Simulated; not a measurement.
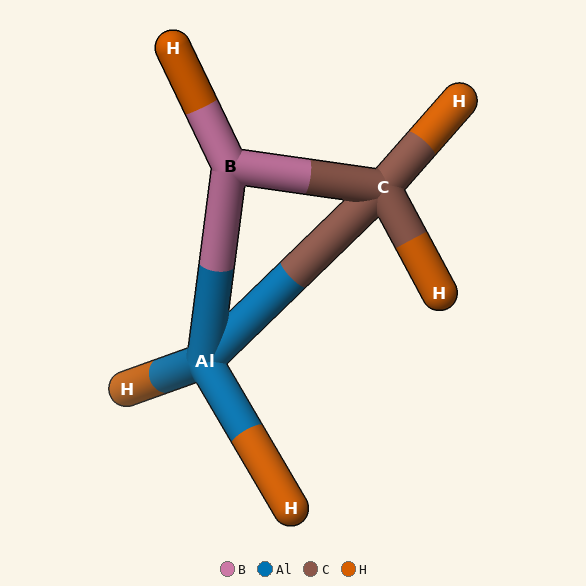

State: charge −1, singlet. Computed geometry: PBE0-D4/def2-TZVPD optimisation. No frequency run is at hand to confirm it as a minimum. Level of theory: RKS PBE0-D4/def2-TZVPPD.

What does the calculation give?

The species is CH₅AlB⁻.
- HOMO energy (Kohn–Sham orbital): −0.75 eV
- dispersion correction: −12.8 kJ/mol

The PBE0-D4/def2-TZVPPD run behind this (8 atoms in its input) took 2.7 s (wall time) on 2 threads of Arm Neoverse V1. The host was shared, so the time is rough. The program was a development build.
